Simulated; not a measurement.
# CH$_{6}$AlGaSn: what the fields show

Input file:

```
crystal:
  periodic: [false, false, false]
  atoms:
    - symbol: C
      position_ang: [-0.522014, -0.534716, -0.806611]
    - symbol: Al
      position_ang: [-1.623506, 0.960789, -1.434107]
    - symbol: Ga
      position_ang: [-0.774830, 3.413132, -0.682249]
    - symbol: Sn
      position_ang: [-0.466683, 2.824727, -3.395837]
    - symbol: H
      position_ang: [-0.600892, -1.376792, -1.520215]
    - symbol: H
      position_ang: [-0.879935, -0.922466, 0.163324]
    - symbol: H
      position_ang: [0.548221, -0.294728, -0.702086]
    - symbol: H
      position_ang: [-3.215347, 0.812608, -1.427922]
    - symbol: H
      position_ang: [0.635264, 3.182618, -1.898964]
    - symbol: H
      position_ang: [-1.434816, 4.041459, -2.318926]
basis:
  gaussian:
    orbitals: def2-TZVPD
hamiltonian:
  xc: {name: PBE0}
output: {forces: true, orbitals: {seedname: orbitals}}
```

Command:

```sh
dft run input.yaml --threads 2 --pin off --max-ram 4350MiB --events-out events.jsonl --progress --plain --runs-dir runs
```

Geometry: r2SCAN-D4/def2-SVP; core potentials replace the inner electrons of Sn.

The calculation used an electronic-structure code, isolated molecule in a Gaussian basis; Kohn-Sham density functional theory, functional PBE0.

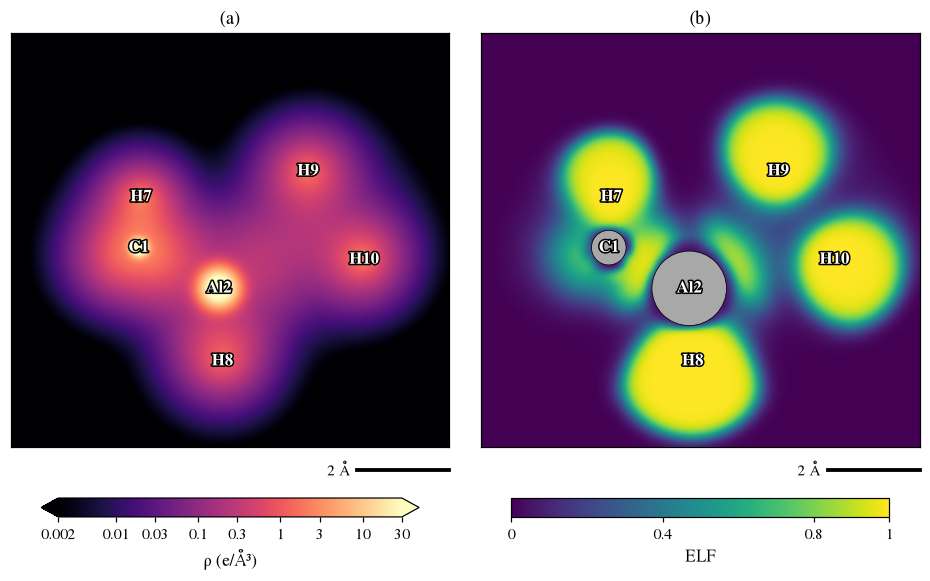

Figure 1. (a) electron density; (b) electron localisation function on the plane of atoms Al2, C1 and H7. Grey discs cover the atomic cores in the ELF map.

> Describe what can be read from this map.

- Atoms in the plane: C, Al and H.
- C–Al (1.96 Å): the density is about 0.71 e/Å³ at the midpoint; the ELF peaks at about 0.95 between the atoms: a shared but strongly polarised pair.
- C–H (1.10 Å): ρ is about 1.9 e/Å³ halfway; the ELF climbs to about 1 towards the hydrogen, as it does in any bond to H; a covalent bond by its length.
- Al–H (1.60 Å): the density is about 0.53 e/Å³ at the midpoint; the ELF climbs to about 1 towards the hydrogen.

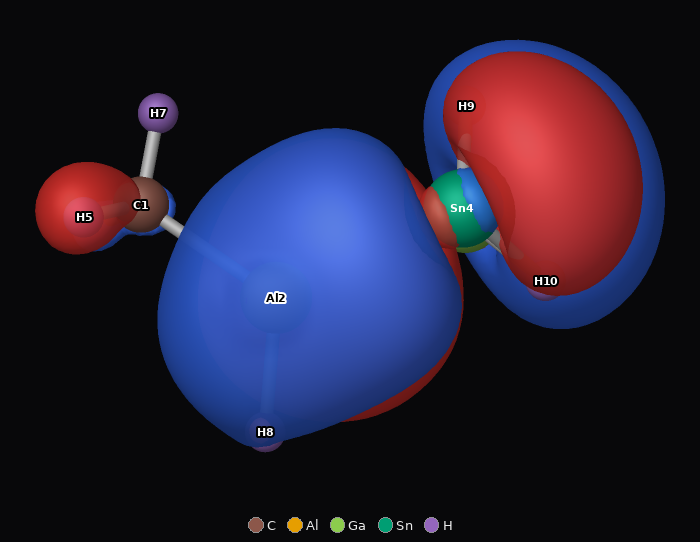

Figure 2. The LUMO at ±0.06 Å⁻³ᐟ² (blue and red are the two phases), seen across its widest extent.

> Where does this orbital lie, and at what energy?

It lies mainly on Ga3 (about 35 %), Al2 (about 30 %) and Sn4 (about 25 %). Its energy is −2.89 eV.

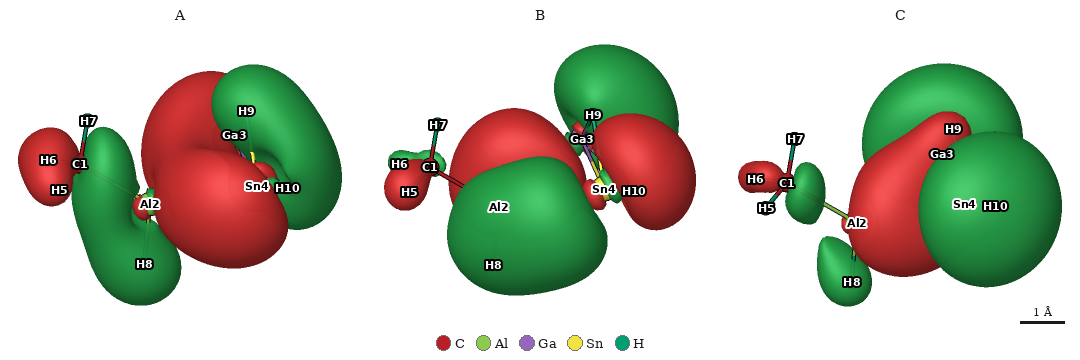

Figure 3. Three frontier orbitals at ±0.06 Å⁻³ᐟ² (green and red are the two phases), in no order.

> Which picture is the HOMO−1, the HOMO and the LUMO?

A is the HOMO−1 (−7.13 eV). Its weight (Hirshfeld) is mainly on Sn4 (about 25 %), Ga3 (about 25 %), Al2 (about 20 %), C1 (about 5 %), H10 (about 5 %) and H9 (about 5 %). C is the HOMO (−5.70 eV). It lies mainly on Sn4 (about 45 %), Ga3 (about 35 %) and Al2 (about 10 %). B is the LUMO (−2.89 eV). By Hirshfeld shares it lies mainly on Ga3 (about 35 %), Al2 (about 30 %) and Sn4 (about 25 %).

> What is the HOMO–LUMO gap?

2.81 eV between the orbital energies.

Time and hardware: the run behind this (10 atoms in its input) needed 17 s of wall time on 2 threads of Arm Neoverse V1. The host was shared with other jobs. The program was a development build.
